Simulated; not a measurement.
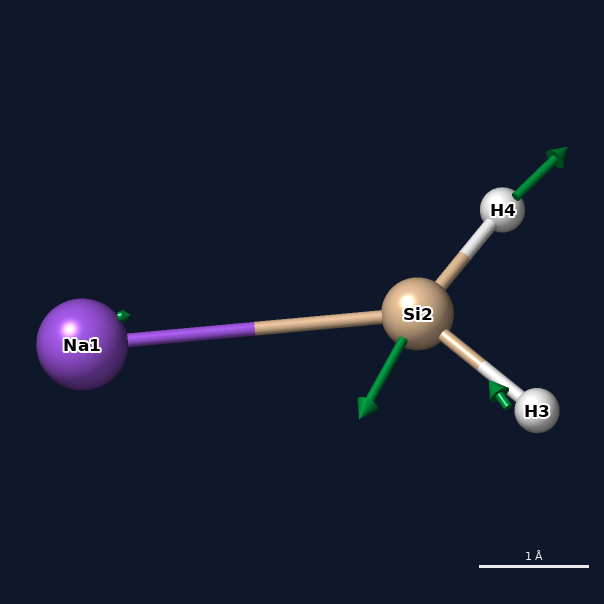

Arrows show the forces on the atoms, 1 Å of arrow for 1 eV/Å; forces under a tenth of the largest aren't drawn. The species has charge +1 and is a spin singlet. Level of theory: PBE-D4/def2-TZVPP.

> On which atom is the force largest, and how large is it?

On Si2: 0.95 eV/Å.

> Along which bond is the force strongest?

Si2–H4, now 1.468 Å: the forces push its atoms apart, so a first step downhill lengthens it.

List the force components in the frame of the picture (x right, y up, z towards the viewer), in eV/Å.

| atom | Fx | Fy | Fz |
| --- | --- | --- | --- |
| Na1 | 0.11 | 0.02 | 0.03 |
| Si2 | −0.41 | −0.74 | 0.42 |
| H3 | −0.18 | 0.26 | −0.12 |
| H4 | 0.48 | 0.47 | −0.33 |

Time and hardware: the PBE-D4/def2-TZVPP run behind this (4 atoms in its input) took 0.55 s on 4 threads (processor not recorded). The program was a development build.
